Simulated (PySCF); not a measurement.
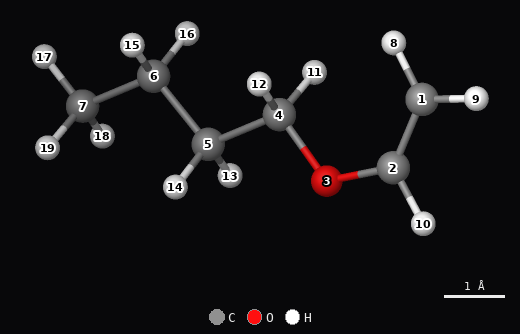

This is the input geometry for a relaxation of C$_{6}$H$_{12}$O. Style: ball-and-stick. Shown at a tilt.

The start comes from GFN2-xTB.

Method: PySCF 2.14.0, density-fitted response routines, PBE0-D3(BJ)/def2-SVP geometry optimisation, gas phase.

```xyz
19

C     3.5128    0.0879   -0.1807
C     2.8634   -0.8391    0.5063
O     1.5332   -0.9737    0.7008
C     0.6806   -0.0152    0.1055
C    -0.7572   -0.3714    0.4641
C    -1.7528    0.6145   -0.1398
C    -3.1894    0.2543    0.2175
H     3.0245    0.8934   -0.6981
H     4.5840    0.0575   -0.2419
H     3.3832   -1.6393    1.0171
H     0.8147   -0.0216   -0.9854
H     0.9290    0.9887    0.4774
H    -0.9661   -1.3803    0.1043
H    -0.8530   -0.3800    1.5511
H    -1.5302    1.6205    0.2227
H    -1.6402    0.6211   -1.2262
H    -3.8818    0.9684   -0.2220
H    -3.4374   -0.7378   -0.1527
H    -3.3271    0.2612    1.2963
```

Question: Predict the outcome.

Answer: H8 moves most after the best rigid fit: 0.040 Å. By element the largest moves are H 0.040 Å, C 0.020 Å, O 0.012 Å. Near-neighbour distances that change, for instance: C1–H8 1.075 → 1.091 Å, C1–C2 1.324 → 1.338 Å, C4–C5 1.524 → 1.511 Å, C2–H10 1.082 → 1.095 Å. Over 5 geometry steps the energy falls by 5.26 kJ/mol. The run took roughly 60 core-seconds on a shared host.

Step by step:

```json
{"step": "0", "E − E(0), kJ/mol": "0.00"}
{"step": "1", "E − E(0), kJ/mol": "-5.16"}
{"step": "2", "E − E(0), kJ/mol": "-5.25"}
{"step": "3", "E − E(0), kJ/mol": "-5.19"}
{"step": "4", "E − E(0), kJ/mol": "-5.25"}
{"step": "5", "E − E(0), kJ/mol": "-5.26"}
```

Final geometry:

```xyz
19

C     3.4984    0.1022   -0.1831
C     2.8556   -0.8457    0.5096
O     1.5356   -0.9848    0.6975
C     0.6847   -0.0299    0.1096
C    -0.7449   -0.3721    0.4605
C    -1.7497    0.6034   -0.1352
C    -3.1898    0.2649    0.2146
H     2.9915    0.9154   -0.7042
H     4.5868    0.0670   -0.2348
H     3.3978   -1.6479    1.0200
H     0.8301   -0.0237   -0.9881
H     0.9473    0.9819    0.4751
H    -0.9576   -1.3971    0.1122
H    -0.8420   -0.3942    1.5593
H    -1.5164    1.6261    0.2106
H    -1.6314    0.6254   -1.2331
H    -3.8944    0.9838   -0.2298
H    -3.4635   -0.7385   -0.1488
H    -3.3481    0.2733    1.3048
```
